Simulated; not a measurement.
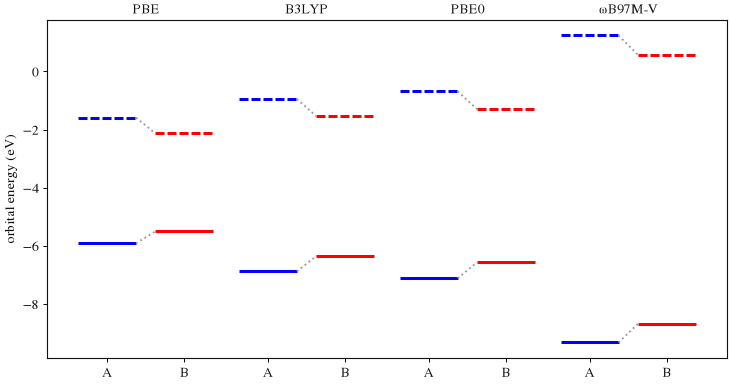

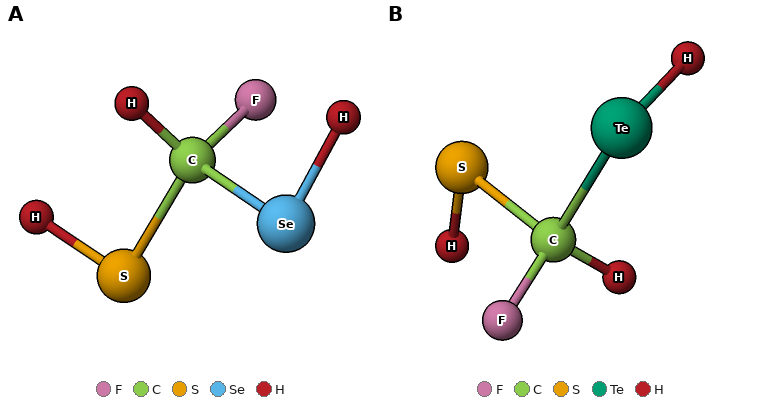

One change: A, CH₃FSSe (SMILES F[C@@H](S)[SeH]), becomes B, CH₃FSTe (SMILES F[C@@H](S)[TeH]). SeH on C is replaced by TeH. HOMO (solid) and LUMO (dashed) computed in def2-TZVPP at PBE0-D4/def2-TZVP geometries, both minima by their frequencies, gas phase. Empty levels above zero depend strongly on the basis.

**What does the change do to HOMO and LUMO?**

PBE: the HOMO rises by 0.41 eV, the LUMO falls by 0.54 eV, and the separation goes from 4.32 to 3.37 eV. B3LYP: the HOMO rises by 0.52 eV, the LUMO falls by 0.59 eV, and the separation goes from 5.93 to 4.82 eV. PBE0: the HOMO rises by 0.55 eV, the LUMO falls by 0.62 eV, and the separation goes from 6.43 to 5.27 eV. ωB97M-V: the HOMO rises by 0.64 eV, the LUMO falls by 0.66 eV, and the separation goes from 10.56 to 9.26 eV.

**Do the functionals agree on the effect?**

They agree on the direction for both levels; the HOMO shift lies between 0.41 and 0.64 eV and the LUMO shift between −0.66 and −0.54 eV, while the separations themselves differ by up to 6.2 eV between functionals.

Note: core potentials past krypton; spin-orbit coupling is left out, and with Te it can shift these values.
